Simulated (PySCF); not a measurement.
# C₆H₇N: runs on many settings, part 2 of 2

PySCF 2.14.0. Atoms count from 0.

**4. Spin-spin couplings: PBE0/ANO-RCC-VDZP in water**

Job settings and geometry (Å):

```
{"job": {"kind": "j", "xc": "PBE0", "basis": "ANO-RCC-VDZP", "solvent": "water", "scf": {"damp": 0.1}}, "charge": 0, "multiplicity": 1}
N      2.990559     1.621729    -0.923275
C      2.534980     0.684037    -0.442603
C      1.996694    -0.473052     0.146523
C      0.681797    -0.671176     0.298127
C     -0.350471     0.273456    -0.116708
C     -1.613176     0.382109     0.706953
C     -1.666235    -0.261975    -0.633269
H      2.722788    -1.204661     0.473739
H      0.335413    -1.587855     0.758127
H      0.024727     1.182950    -0.569656
H     -1.696782    -0.245221     1.581678
H     -2.042722     1.363691     0.831189
H     -2.131966     0.269165    -1.448466
H     -1.786283    -1.333670    -0.684524
```

Method: PBE0/ANO-RCC-VDZP indirect spin-spin coupling, non-relativistic, IEF-PCM water.

Output:

```text
damping 0.10 in the first 6 cycles
final grid: 115848 points
cycle   1  E = -287.2429657249  dE =  1.078e+00  |g| = 4.055e-01  |ddm| = 5.296e+00
cycle   2  E = -287.2088260610  dE =  3.414e-02  |g| = 5.846e-01  |ddm| = 9.310e-01
cycle   3  E = -287.0688865523  dE =  1.399e-01  |g| = 9.992e-01  |ddm| = 1.220e+00
cycle   4  E = -286.6197858245  dE =  4.491e-01  |g| = 1.659e+00  |ddm| = 2.206e+00
cycle   5  E = -285.8031445017  dE =  8.166e-01  |g| = 2.521e+00  |ddm| = 3.165e+00
cycle   6  E = -281.2770852396  dE =  4.526e+00  |g| = 3.734e+00  |ddm| = 5.373e+00
cycle   7  E = -268.9834330080  dE =  1.229e+01  |g| = 6.090e+00  |ddm| = 9.857e+00
cycle   8  E = -286.5997949532  dE = -1.762e+01  |g| = 1.741e+00  |ddm| = 8.469e+00
cycle   9  E = -287.0778907786  dE = -4.781e-01  |g| = 8.449e-01  |ddm| = 1.729e+00
cycle  10  E = -287.2541288854  dE = -1.762e-01  |g| = 3.543e-01  |ddm| = 1.050e+00
cycle  11  E = -287.2765310689  dE = -2.240e-02  |g| = 1.879e-01  |ddm| = 3.867e-01
cycle  12  E = -287.2849808357  dE = -8.450e-03  |g| = 2.857e-02  |ddm| = 1.907e-01
cycle  13  E = -287.2851490293  dE = -1.682e-04  |g| = 1.214e-02  |ddm| = 3.429e-02
cycle  14  E = -287.2851839347  dE = -3.491e-05  |g| = 3.234e-03  |ddm| = 1.194e-02
cycle  15  E = -287.2851864942  dE = -2.559e-06  |g| = 4.845e-04  |ddm| = 3.492e-03
cycle  16  E = -287.2851865534  dE = -5.923e-08  |g| = 1.039e-04  |ddm| = 5.599e-04
cycle  17  E = -287.2851865561  dE = -2.666e-09  |g| = 1.404e-05  |ddm| = 1.308e-04
cycle  18  E = -287.2851865561  dE = -4.616e-11  |g| = 4.502e-06  |ddm| = 1.821e-05
converged SCF energy = -287.2851865561

Indirect spin-spin couplings (Hz)
  i      j    bonds     total        FC       PSO       DSO        SD
  0 N    1 C    1    -94.574   -89.853     0.951    -0.010    -5.662
  0 N    2 C    2      7.142     5.934     0.441     0.070     0.697
  0 N    3 C    3     -2.560    -2.196     0.629     0.038    -1.031
  0 N    4 C    4      0.181     0.181    -0.015     0.006     0.009
  0 N    5 C    5     -0.282    -0.335    -0.019     0.017     0.055
  0 N    6 C    5     -0.284    -0.337    -0.018     0.017     0.055
  0 N    7 H    3     -2.501    -2.446    -0.373     0.221     0.098
  0 N    8 H    4      0.556     0.339    -0.054     0.182     0.089
  0 N    9 H    5     -0.175    -0.299     0.239    -0.068    -0.048
  1 C    2 C    1    171.731   174.142    -2.676     0.265         -
  1 C    3 C    2     -7.683    -7.921     0.236     0.002         -
  1 C    4 C    3      2.462     2.468    -0.073     0.067         -
  1 C    5 C    4     -1.265    -1.249     0.009    -0.025         -
  1 C    6 C    4     -1.277    -1.261     0.009    -0.025         -
  1 C    7 H    2      1.292     1.636    -0.171    -0.172         -
  1 C    8 H    3     17.170    17.256     0.338    -0.425         -
  1 C    9 H    4     -0.332    -0.521    -0.321     0.510         -
  1 C   11 H    5     -0.394    -0.369     0.068    -0.093         -
  1 C   12 H    5     -0.394    -0.370     0.066    -0.091         -
  2 C    3 C    1    234.364   242.834    -8.679     0.209         -
  2 C    4 C    2     -3.826    -3.496    -0.324    -0.005         -
  2 C    5 C    3      2.936     3.029    -0.030    -0.063         -
  2 C    6 C    3      2.936     3.029    -0.031    -0.062         -
  2 C    7 H    1    148.888   147.435     0.603     0.850         -
  2 C    8 H    2      7.311     8.809    -1.123    -0.375         -
  2 C    9 H    3      7.157     7.435    -0.323     0.044         -
  2 C   10 H    4     -0.376    -0.324     0.133    -0.185         -
  2 C   11 H    4      0.581     0.673     0.180    -0.273         -
  2 C   12 H    4      0.570     0.663     0.179    -0.272         -
  2 C   13 H    4     -0.380    -0.329     0.133    -0.184         -
  3 C    4 C    1     98.712   101.304    -2.853     0.261         -
  3 C    5 C    2     -3.914    -3.609    -0.304    -0.001         -
  3 C    6 C    2     -3.940    -3.634    -0.305    -0.001         -
  3 C    7 H    2     -0.897     0.761    -1.216    -0.442         -
  3 C    8 H    1    144.267   143.759    -0.371     0.879         -
  3 C    9 H    2     -0.281     0.326    -0.456    -0.152         -
  3 C   10 H    3      7.205     7.264    -0.182     0.123         -
  3 C   11 H    3      3.459     3.617     0.224    -0.382         -
  3 C   12 H    3      3.455     3.614     0.224    -0.382         -
  3 C   13 H    3      7.174     7.231    -0.180     0.122         -
  4 C    5 C    1     44.278    44.765    -0.701     0.214         -
  4 C    6 C    1     44.141    44.626    -0.700     0.214         -
  4 C    7 H    3     13.440    13.648     0.226    -0.433         -
  4 C    8 H    2      1.723     2.094    -0.197    -0.174         -
  4 C    9 H    1    148.042   146.309     0.609     1.125         -
  4 C   10 H    2     -3.517    -3.586     0.324    -0.255         -
  4 C   11 H    2     -2.335    -2.399     0.315    -0.251         -
  4 C   12 H    2     -2.356    -2.421     0.314    -0.249         -
  4 C   13 H    2     -3.531    -3.601     0.324    -0.255         -
  5 C    6 C    1     55.291    56.570    -1.457     0.178         -
  5 C    7 H    4     -1.585    -1.496     0.202    -0.291         -
  5 C    8 H    3      3.376     3.302     0.052     0.022         -
  5 C    9 H    2     -0.806    -0.852     0.314    -0.268         -
  5 C   10 H    1    132.030   130.513     0.703     0.813         -
  5 C   11 H    1    130.576   129.065     0.723     0.788         -
  5 C   12 H    2     -2.622    -2.521     0.281    -0.382         -
  5 C   13 H    2     -2.690    -2.589     0.261    -0.362         -
  6 C    7 H    4     -1.606    -1.517     0.202    -0.291         -
  6 C    8 H    3      3.320     3.247     0.054     0.020         -
  6 C    9 H    2     -0.829    -0.874     0.313    -0.267         -
  6 C   10 H    2     -2.719    -2.618     0.261    -0.361         -
  6 C   11 H    2     -2.616    -2.515     0.281    -0.382         -
  6 C   12 H    1    130.450   128.939     0.724     0.788         -
  6 C   13 H    1    132.172   130.656     0.703     0.813         -
  7 H    8 H    3     12.247    12.459     0.215    -0.427         -
  7 H    9 H    4     -1.067    -0.518     1.212    -1.761         -
  7 H   10 H    5      0.169     0.344     0.541    -0.716         -
  7 H   11 H    5     -0.699    -0.381     0.908    -1.226         -
  7 H   12 H    5     -0.698    -0.380     0.910    -1.228         -
  7 H   13 H    5      0.175     0.351     0.542    -0.718         -
  8 H    9 H    3     10.135    11.071     1.933    -2.869         -
  8 H   11 H    4     -0.635    -0.247     1.267    -1.656         -
  8 H   12 H    4     -0.631    -0.241     1.271    -1.661         -
  9 H   10 H    3      3.556     4.238     1.981    -2.663         -
  9 H   11 H    3      8.325     8.235     0.211    -0.121         -
  9 H   12 H    3      8.369     8.277     0.207    -0.115         -
  9 H   13 H    3      3.542     4.224     1.979    -2.660         -
 10 H   11 H    2    -12.449   -11.873     2.469    -3.045         -
 10 H   12 H    3      5.680     6.443     2.106    -2.869         -
 10 H   13 H    3     10.049    10.051     0.396    -0.398         -
 11 H   12 H    3      8.922     8.957     0.489    -0.524         -
 11 H   13 H    3      5.654     6.418     2.105    -2.869         -
 12 H   13 H    2    -12.427   -11.851     2.470    -3.046         -
```

Wall time 20 s (1 thread of Intel Xeon 6975P-C, shared host); peak memory 0.93 GiB.

The basis is not made for couplings: without tight functions at the nuclei these values are rough.

A choice of the couplings up to four bonds, sorted by the number of bonds, with means over like pairs; isotopes 13C, 1H, 15N:

```csv
pair,bonds,J (Hz),Fermi contact (Hz),dihedral (°)
C2–C3,1,234.4,242.8,–
C1–C2,1,171.7,174.1,–
C2–H7,1,148.9,147.4,–
C4–H9,1,148.0,146.3,–
C3–H8,1,144.3,143.8,–
C5–H10,1,132.1,130.6,–
C5–H11,1,130.5,129.0,–
C3–C4,1,98.7,101.3,–
N0–C1,1,-94.6,-89.9,–
H10–H11,2,-12.4,-11.9,–
C1–C3,2,-7.7,-7.9,–
C2–H8,2,7.3,8.8,–
N0–C2,2,7.1,5.9,–
C3–C5,2,-3.9,-3.6,–
C2–C4,2,-3.8,-3.5,–
C4–H10,2,-3.5,-3.6,–
C5–H13,2,-2.7,-2.6,–
C5–H12,2,-2.6,-2.5,–
C1–H8,3,17.2,17.3,180
C4–H7,3,13.4,13.6,180
H7–H8,3,12.2,12.5,0
H8–H9,3,10.1,11.1,180
H10–H13,3,10.0,10.1,0
H11–H12,3,8.9,9.0,0
H9–H11,3,8.3,8.3,-3
C3–H10,3,7.2,7.2,0
C2–H9,3,7.2,7.4,0
C5–H7,4,-1.6,-1.5,–
C1–C5,4,-1.3,-1.3,–
H7–H9,4,-1.1,-0.5,–
```

The spin-dipole term was solved for some atoms only; pairs without it lack that part.

Quadrupole couplings from the field gradients of the same density:

```csv
atom,isotope,eQq/h (MHz),η
N0,14N,-3.590,0.17
```

Shifts (PBE0/pcseg-1, unscaled) and these couplings together give the proton spectrum at 400 MHz below.

1H NMR δ 5.87 (dd, J = 12.2, 10.1 Hz, 1H), 5.16 (dd, J = 12.2, 1.1 Hz, 1H), 2.29 (m, 1H), 1.17 (m, 2H), 0.62 (m, 2H).

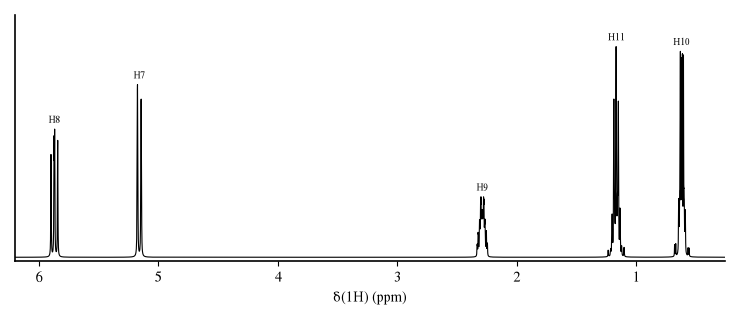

Simulated proton spectrum at 400 MHz, by exact diagonalisation of each spin system; lines 1.2 Hz wide, exchangeable protons uncoupled.

**5. Ultraviolet spectrum: LC-wPBE/def2-SVPD in dichloromethane**

Same as in step 4 but for these lines:

```diff
@@ -1,2 +1,2 @@
-{"job": {"kind": "j", "xc": "PBE0", "basis": "ANO-RCC-VDZP", "solvent": "water", "scf": {"damp": 0.1}}, "charge": 0, "multiplicity": 1}
+{"job": {"kind": "uv", "xc": "LC-wPBE", "basis": "def2-SVPD", "solvent": "dichloromethane", "nstates": 25, "ntriplets": 5, "tda": true}, "charge": 0, "multiplicity": 1}
 N      2.990559     1.621729    -0.923275
```

Level: TDA LC-wPBE/def2-SVPD, vertical, IEF-PCM dichloromethane (non-equilibrium linear response), core orbitals frozen in the response.

Output:

```text
coarse grid: 11920 points
cycle   1  E = -287.0390636604  dE =  1.438e+00  |g| = 4.733e-01  |ddm| = 6.675e+00
cycle   2  E = -287.0308149496  dE =  8.249e-03  |g| = 5.975e-01  |ddm| = 1.469e+00
cycle   3  E = -287.1040043963  dE = -7.319e-02  |g| = 4.014e-02  |ddm| = 8.688e-01
cycle   4  E = -287.1047123995  dE = -7.080e-04  |g| = 1.805e-02  |ddm| = 1.967e-01
cycle   5  E = -287.1048041646  dE = -9.177e-05  |g| = 6.335e-03  |ddm| = 5.336e-02
cycle   6  E = -287.1048185801  dE = -1.442e-05  |g| = 1.166e-03  |ddm| = 1.843e-02
cycle   7  E = -287.1048197902  dE = -1.210e-06  |g| = 4.671e-04  |ddm| = 5.937e-03
final grid: 115848 points
cycle   8  E = -287.1535966728  dE = -2.631e-05  |g| = 3.542e-03  |ddm| = 1.249e-01
cycle   9  E = -287.1535985091  dE = -1.836e-06  |g| = 2.630e-03  |ddm| = 1.761e-02
cycle  10  E = -287.1536000516  dE = -1.542e-06  |g| = 5.974e-04  |ddm| = 5.726e-03
cycle  11  E = -287.1536001390  dE = -8.744e-08  |g| = 2.192e-04  |ddm| = 1.317e-03
cycle  12  E = -287.1536001558  dE = -1.673e-08  |g| = 7.127e-05  |ddm| = 7.838e-04
cycle  13  E = -287.1536001578  dE = -2.064e-09  |g| = 1.906e-05  |ddm| = 2.493e-04
cycle  14  E = -287.1536001587  dE = -8.321e-10  |g| = 1.179e-05  |ddm| = 1.518e-04
converged SCF energy = -287.1536001587

Static polarisability (au): isotropic 95.274, principal 70.078 84.334 131.411

Singlet excitations
state   eV       nm        f      main configurations
  1   6.1093    202.9   0.79668   H->L 0.93
  2   6.9653    178.0   0.00112   H->L+5 0.27, H->L+1 0.24, H->L+2 0.15
  3   7.2339    171.4   0.00070   H-3->L 0.71
  4   7.7705    159.6   0.00824   H-1->L 0.87
  5   8.0769    153.5   0.01400   H-5->L 0.40, H->L+1 0.26, H->L+3 0.10
  6   8.1047    153.0   0.08544   H-2->L 0.60, H-3->L+5 0.11
  7   8.1198    152.7   0.00043   H-5->L 0.41, H->L+1 0.22, H->L+3 0.18
  8   8.5527    145.0   0.01525   H->L+3 0.46, H->L+5 0.30
  9   8.9161    139.1   0.01115   H->L+2 0.55, H->L+3 0.11, H->L+1 0.09
 10   9.1410    135.6   0.13099   H->L+4 0.59, H-2->L 0.10
 11   9.1561    135.4   0.02171   H-6->L 0.83
 12   9.2859    133.5   0.12802   H->L+4 0.25, H-7->L 0.25, H-2->L 0.20
 13   9.5377    130.0   0.00107   H-7->L+5 0.18, H-2->L+5 0.17, H->L+5 0.16
 14   9.5950    129.2   0.00686   H-1->L+2 0.49, H-1->L+1 0.31
 15   9.7949    126.6   0.00214   H->L+6 0.64, H->L+9 0.14
 16   9.8048    126.5   0.07187   H-4->L 0.43, H->L+8 0.40
 17   9.8996    125.2   0.03425   H-1->L+3 0.39, H-1->L+5 0.26
 18   9.9303    124.9   0.14636   H-4->L 0.41, H->L+8 0.26, H-7->L 0.20
 19   9.9904    124.1   0.00470   H-6->L+5 0.25, H-5->L+5 0.16, H-6->L+1 0.08
 20  10.0218    123.7   0.00301   H->L+7 0.45, H-2->L+3 0.13, H-7->L+5 0.09
 21  10.1618    122.0   0.00282   H-1->L+4 0.44, H->L+9 0.24
 22  10.2199    121.3   0.00025   H-9->L 0.31, H-8->L 0.16, H->L+9 0.11
 23  10.2682    120.7   0.07343   H-3->L+3 0.41, H-3->L+1 0.32
 24  10.3156    120.2   0.22918   H-1->L+4 0.42, H->L+9 0.30
 25  10.4434    118.7   0.11253   H-1->L+6 0.30, H-1->L+1 0.27, H-1->L+2 0.26

Triplet excitations (Tamm-Dancoff, eV): 3.5758 6.4197 6.5086 6.9252 6.9946
```

Run time: 21 s. Hardware: 1 thread of Intel Xeon 6975P-C, shared host; peak memory 0.92 GiB.

This run: HOMO -9.96 eV, LUMO 0.96 eV; lowest singlet 6.11 eV.

**6. Shielding tensors: HF/IGLO-II**

Job settings and geometry (Å):

```
{"job": {"kind": "nmr", "xc": "HF", "basis": "IGLO-II", "pop": false, "scf": {"max_cycle": 94}}, "charge": -1, "multiplicity": 1}
N      2.691503     1.459556    -0.830948
C      2.281482     0.615633    -0.398343
C      1.797025    -0.425747     0.131871
C      0.613617    -0.604058     0.268314
C     -0.315424     0.246110    -0.105037
C     -1.451858     0.343898     0.636258
C     -1.499611    -0.235778    -0.569942
H      2.450509    -1.084195     0.426365
H      0.301872    -1.429070     0.682314
H      0.022254     1.064655    -0.512690
H     -1.527104    -0.220699     1.423510
H     -1.838450     1.227322     0.748070
H     -1.918769     0.242248    -1.303619
H     -1.607655    -1.200303    -0.616072
```

Method: HF/IGLO-II.

Output:

```text
RuntimeError: Electron number 51 and spin 0 are not consistent
Note mol.spin = 2S = Nalpha - Nbeta, not 2S+1
```

It took 0.01 s on 1 thread of Intel Xeon 6975P-C, shared host.

Diagnosis: Charge and multiplicity don't fit the number of electrons: an even count needs an odd multiplicity, and the reverse. Besides, the coordinates were scaled in this input. The remedy is to mend the charge or the multiplicity, and undo the other change.

**7. Side by side: electronic excitations**

Excitations and ground-state properties, with basis size and wall time:

```csv
run,lowest singlet (eV),brightest (eV),f,gap (eV),α (Å³),μ (D),functions,time
PBE0/Sadlej pVTZ,5.97,5.97,0.664,6.14,11.63,4.62,231,21 s
LC-wPBE/def2-SVPD in dichloromethane,6.11,6.11,0.797,10.91,14.12,5.89,196,21 s
```

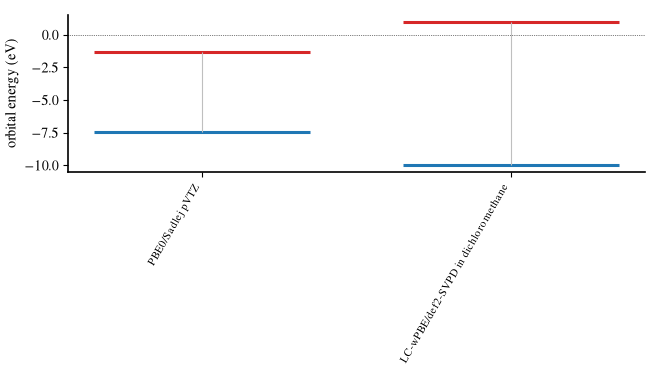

HOMO (blue) and LUMO (red) run by run.

**8. Outcome**

What follows sums up all 2 parts.

| quantity | value |
| --- | --- |
| 13C shifts against TMS (PBE0/pcseg-1, means over atoms taken as alike) | 168.5, 117.0, 101.7, 21.8, 13.3 ppm |
| 1H shifts against TMS (PBE0/pcseg-1, means over atoms taken as alike) | 5.87, 5.16, 2.29, 1.17, 0.62 ppm |
| 15N shifts against NH3 (PBE0/pcseg-1) | 302.1 ppm |
| lowest singlet (PBE0/Sadlej pVTZ) | 5.97 eV (208 nm), f = 0.664 |
| lowest triplet | 3.53 eV |
| largest coupling of the table (PBE0/ANO-RCC-VDZP) | 1J(C,C) C2–C3, 234.4 Hz |
| range of the lowest singlet | 5.97 to 6.11 eV |
| property runs in this session | 5, of which 1 failed and 0 gave unsound results |

Single values in the summary come from the first sound run of each kind (PBE0/pcseg-1; PBE0/Sadlej pVTZ; PBE0/ANO-RCC-VDZP), which need not be the best level. At PBE0/pcseg-1: The largest span, 402 ppm, is at N0, where the paramagnetic term is -370 ppm. The lowest singlet, at 5.97 eV, is HOMO→LUMO 0.88 and is bright. The lowest triplet lies 2.43 eV below the lowest singlet. In the run at PBE0/ANO-RCC-VDZP, the largest coupling of the table is C2–C3, 234.4 Hz, of which the Fermi-contact term gives 242.8 Hz. Couplings across rotatable bonds belong to this one conformer; where others are populated, the observed values are averages. The lowest singlet runs from 5.97 eV (PBE0/Sadlej pVTZ) to 6.11 eV (LC-wPBE/def2-SVPD in dichloromethane), while the orbital gap spans 6.14 to 10.91 eV. The lowest state need not be the same one in every run. The runs solved for a few states only, so the brightest column depends on that window. Couplings from bases without tight functions are rough.
